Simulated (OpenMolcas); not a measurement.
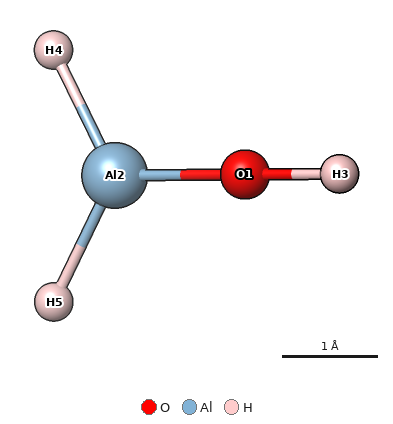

Figure 1. The structure as given in the input (ball-and-stick view, seen at a tilt; atoms are numbered from 1 in the order of the input). Sticks mark near contacts. Bond lengths as drawn: Al–H 1.53 Å, Al–O 1.64 Å and H–O 1.19 Å.

Run report: AlH3O, single-point calculation (part 1 of 2)

AlH3O, SMILES [OH][AlH2], computed with MRCI/STO-3G (OpenMolcas 26.06).

A bond length was changed on purpose from its optimised value.

### Output
```
--- Start Module: gateway ---

                                              &GATEWAY

                       available to each process: 1.9 GB of memory, 1 thread

 Basis Set     1 Label: O.STO-3G
 Basis set is read from library:.
 basistype.tbl is not found

 Basis Set     2 Label: AL.STO-3G
 Basis set is read from library:.
 basistype.tbl is not found

 Basis Set     3 Label: H.STO-3G
 Basis set is read from library:.
 basistype.tbl is not found

++    Symmetry information:
      ---------------------

                    Character Table for C1

                             E
                    a        1  x, y, xy, Rz, z, xz, Ry, yz, Rx, I
--

++    Basis set information:
      ----------------------

      Basis set label: O.STO-3G.........

      Electronic valence basis set:
      ------------------
      Associated Effective Charge   8.000000 au
      Associated Actual Charge      8.000000 au
      Nuclear Model: Point charge

      Shell  nPrim  nBasis  Cartesian Spherical Contaminant
         s       6       2        X
         p       3       1        X

      Basis set label: AL.STO-3G.........

      Electronic valence basis set:
      ------------------
      Associated Effective Charge  13.000000 au
      Associated Actual Charge     13.000000 au
      Nuclear Model: Point charge

      Shell  nPrim  nBasis  Cartesian Spherical Contaminant
         s       9       3        X
         p       6       2        X

      Basis set label: H.STO-3G.........

      Electronic valence basis set:
      ------------------
      Associated Effective Charge   1.000000 au
      Associated Actual Charge      1.000000 au
      Nuclear Model: Point charge

      Shell  nPrim  nBasis  Cartesian Spherical Contaminant
         s       3       1        X
--

++    Molecular structure info:
      -------------------------

                    ************************************************
                    **** Cartesian Coordinates / bohr, angstrom ****
                    ************************************************

     Center  Label                x              y              z                     x              y              z
        1      O1               0.691277      -1.245707       0.785582              0.365808      -0.659200       0.415712
        2      AL2             -0.624180       1.119360      -0.706867             -0.330302       0.592340      -0.374058
        3      H3               1.646103      -2.959236       1.866898              0.871080      -1.565960       0.987920
        4      H4              -2.356870       0.622419      -2.970173             -1.247202       0.329370      -1.571748
        5      H5              -0.120077       3.833820       0.159610             -0.063542       2.028770       0.084462

                    ***************************************
                    *    InterNuclear Distances / bohr    *
                    ***************************************

               1 O1            2 AL2           3 H3            4 H4            5 H5
    1 O1       0.000000
    2 AL2      3.090530        0.000000
    3 H3       2.239892        5.330422        0.000000
    4 H4       5.185248        2.893392        7.228368        0.000000
    5 H5       5.181866        2.893647        7.223560        5.011176        0.000000

                    *******************************************
                    *    InterNuclear Distances / angstrom    *
                    *******************************************

               1 O1            2 AL2           3 H3            4 H4            5 H5
    1 O1       0.000000
    2 AL2      1.635438        0.000000
    3 H3       1.185300        2.820738        0.000000
    4 H4       2.743915        1.531117        3.825088        0.000000
    5 H5       2.742125        1.531252        3.822543        2.651800        0.000000

                    **************************************
                    *    Valence Bond Angles / degree    *
                    **************************************
                          Atom centers                 Phi
                      4 H4       2 AL2      5 H5       119.98
--

            Nuclear Potential Energy             52.21022914 au

--- Stop Module: gateway /rc=_RC_ALL_IS_WELL_ ---

--- Start Module: seward ---

                                              &SEWARD

                       available to each process: 1.9 GB of memory, 1 thread

               SEWARD will generate:
                  Multipole Moment integrals up to order  2
                  Kinetic Energy integrals
                  Nuclear Attraction integrals (point charge)
                  One-Electron Hamiltonian integrals
                  Velocity integrals
                  Orbital angular momentum around ( -0.1440   0.2562  -0.1621 )
                  Velocity quadrupole around ( -0.1440   0.2562  -0.1621 )
                  Two-Electron Repulsion integrals

                   Integrals are discarded if absolute value <: 1.00E-14
                   Integral cutoff threshold is set to       <: 1.00E-16

            Nuclear Potential Energy             52.21022914 au

      Basis set specifications :
      Symmetry species         a
      Basis functions           17

--- Stop Module: seward /rc=_RC_ALL_IS_WELL_ ---

--- Start Module: rasscf ---

                                              &RASSCF

                       available to each process: 1.9 GB of memory, 1 thread

      Header of the ONEINT file:
      --------------------------

      OrdInt status: non-squared

      Cartesian coordinates in angstrom:
      -----------------------------------------------------
      No.  Label        X            Y            Z
      -----------------------------------------------------
       1   O1         0.36580800  -0.65920000   0.41571200
       2   AL2       -0.33030200   0.59234000  -0.37405800
       3   H3         0.87108000  -1.56596000   0.98792000
       4   H4        -1.24720200   0.32937000  -1.57174800
       5   H5        -0.06354200   2.02877000   0.08446200
      -----------------------------------------------------
      Nuclear repulsion energy =   52.21022914

++    Wave function specifications:
      -----------------------------

      Number of closed shell electrons          22
      Number of electrons in active shells       2
      Max number of holes in RAS1 space          0
      Max nr of electrons in RAS3 space          0
      Number of inactive orbitals               11
      Number of active orbitals                  2
      Number of secondary orbitals               4
      Spin quantum number                      0.0
      State symmetry                             1
--

++    Orbital specifications:
      -----------------------

      Symmetry species                           1
                                                 a
      Frozen orbitals                            0
      Inactive orbitals                         11
      Active orbitals                            2
      RAS1 orbitals                              0
      RAS2 orbitals                              2
      RAS3 orbitals                              0
      Secondary orbitals                         4
      Deleted orbitals                           0
      Number of basis functions                 17
--

++    CI expansion specifications:
      ----------------------------

      Number of CSFs                             3
      Number of spin combinations                3
      Number of determinants                     4
      Number of root(s) required                 1
      Root chosen for geometry opt.              1
      CI root used                               1

      highest root included in the CI            1
      max. size of the explicit Hamiltonian      3
--

++    Optimization specifications:
      ----------------------------

      RASSCF algorithm: Conventional
      Maximum number of macro iterations       200
      Maximum number of SX iterations          100
      Threshold for RASSCF energy            1.000E-08
      Threshold for max MO rotation          1.000E-01
      Threshold for max BLB element          1.000E-04
      Level shift parameter                  5.000E-01
      Make Quasi-Newton update
--

      The MO-coefficients are taken from the file:
      step2.RasOrb
      Title: RASSCF average (pseudo-natural) orbitals

      Total molecular charge    0.00

      ************************************************************************************************************************
      *                                            Wave function control section                                             *
      ************************************************************************************************************************

                                         RASSCF iterations: Energy and convergence statistics
                                         ----------------------------------------------------

          iter iter root      energy       change     param      element    value   shift minimum  type update hh:mm:ss
 Nr of preliminary CI iterations:   1
        1   1    3    1  -314.55387749    0.00E+00   4.36E-06   11  15 1 -2.71E-06   0.00   0.00    SX    NO    0:00:00
        2   1    3    1  -314.55387749   -2.51E-11   1.27E-06   11  15 1 -1.66E-06   0.00   0.00    SX    NO    0:00:00
        3   1    2    1  -314.55387749   -5.34E-12   6.78E-07   11  15 1 -9.75E-07   0.00   0.00    SX    NO    0:00:00
        4   1    2    1  -314.55387749   -1.36E-12   3.94E-07   11  15 1 -5.56E-07   0.00   0.00    SX    NO    0:00:00
      Convergence after  4 iterations
        5   1    2    1  -314.55387749   -6.25E-13   3.94E-07   11  15 1 -3.19E-07   0.00   0.00    SX    NO    0:00:00

      ************************************************************************************************************************
                                                      Wave function printout:
                       occupation of active orbitals, and spin coupling of open shells (u,d: Spin up or down)
      ************************************************************************************************************************

      Note: transformation to natural orbitals
      has been made, which may change the order of the CSFs.

      printout of CI-coefficients larger than  0.05 for root  1
      energy=    -314.553877
      conf/sym  11     Coeff  Weight
             1  20   0.99369 0.98743
             3  02  -0.11212 0.01257

      Natural orbitals and occupation numbers for root  1
      sym 1:   1.974857   0.025143

      ************************************************************************************************************************
      *                                                    Final results                                                     *
      ************************************************************************************************************************

++    Final optimization conditions:
      ------------------------------

      Average CI energy                            -314.55387749
      RASSCF energy for state  1                   -314.55387749
      Super-CI energy                                -0.00000000
      RASSCF energy change                           -0.00000000
      Max change in MO coefficients              -4.091E-07
      Max non-diagonal density matrix element     3.936E-07
      Maximum BLB matrix element                 -3.187E-07
      (orbital pair  11,  15 in symmetry   1)
      Norm of electronic gradient            3.836E-07
--

      Final state energy(ies):
      ------------------------

::    RASSCF root number  1 Total energy:   -314.55387749
      Von Neumann Entropy (Root   1) =  0.09739

      Mulliken population analysis for root number:  1
      -----------------------------------------------

++    Molecular charges:
      ------------------

      Mulliken charges per centre
      ---------------------------

                O1      AL2     H3      H4      H5
      Total    8.5629 12.0099  0.8782  1.2884  1.2606

      N-E     -0.5629  0.9901  0.1218 -0.2884 -0.2606

      Total electronic charge=   24.000000

      Total            charge=   -0.000000
--

      Expectation values of various properties for root number:  1
      -----------------------------------------------------------

++    Molecular properties:
      ---------------------

      Charge (e):
                      =   -0.0000
      Dipole Moment (debye):
      Origin of the operator (angstrom)=   -0.0762    0.1356   -0.0858
                   X=  2.8075E-01               Y= -3.4249E-01               Z=  3.3417E-01           Total=  5.5479E-01
      Quadrupole Moment (debye*angstrom):
      Origin of the operator (angstrom)=   -0.0762    0.1356   -0.0858
                  XX= -1.5117E+01              XY= -7.5372E-01              XZ= -2.3174E+00              YY= -1.7254E+01
                  YZ= -1.2792E+00              ZZ= -1.6439E+01
      In traceless form (debye*angstrom)
                  XX=  1.7293E+00              XY= -1.1306E+00              XZ= -3.4761E+00              YY= -1.4765E+00
                  YZ= -1.9188E+00              ZZ= -2.5282E-01
--

      Average orbitals are written to the RASORB file
      Natural orbitals for root   1 are written to the RASORB.1 file
      Spin density orbitals for root   1 are written to the SPDORB.1 file

--- Stop Module: rasscf /rc=_RC_ALL_IS_WELL_ ---

--- Start Module: motra ---

                                               &MOTRA

                       available to each process: 1.9 GB of memory, 1 thread

      *** WARNING: Default frozen orbitals is overwritten by user input.
      *** Default values:   3

      Header of the integral files:

      Header of MO coefficients source file:
      * RASSCF average (pseudo-natural) orbitals

      Cartesian coordinates in angstrom:
      -----------------------------------------------------
      No.  Label        X            Y            Z
      -----------------------------------------------------
       1   O1         0.36580800  -0.65920000   0.41571200
       2   AL2       -0.33030200   0.59234000  -0.37405800
       3   H3         0.87108000  -1.56596000   0.98792000
       4   H4        -1.24720200   0.32937000  -1.57174800
       5   H5        -0.06354200   2.02877000   0.08446200
      -----------------------------------------------------
      Nuclear repulsion energy =   52.21022914

      Orbital specifications:
      -----------------------

      Symmetry species:              1
      Number of basis functions:    17
      Frozen orbitals:               6
      Deleted orbitals:              0
      Number of orbitals used:      11

       SYMMETRY  BASIS FUNCTIONS       ORBITALS      INTEGRALS   CPU(SEC)  I/O(SEC)
        1 1 1 1   17  17  17  17    11  11  11  11        2211       0.00      0.00

       TOTAL CPU TIME(SEC)    0.00TOTAL I/O TIME(SEC)    0.00

--- Stop Module: motra /rc=_RC_ALL_IS_WELL_ ---

--- Start Module: guga ---

                                               &GUGA

                       available to each process: 1.9 GB of memory, 1 thread

      ************************************************************************************************************************
      *                                                        Title:                                                        *
      *                                                 (No title was given)                                                 *
      ************************************************************************************************************************

      ALL SINGLE AND DOUBLE REPLACEMENTS
```

Timing: the OpenMolcas run behind this (5 atoms in its input) took 1.6 s on one thread of Arm Neoverse V2. Launch command: `pymolcas step5.input > step5.log`. The host was shared with other jobs.
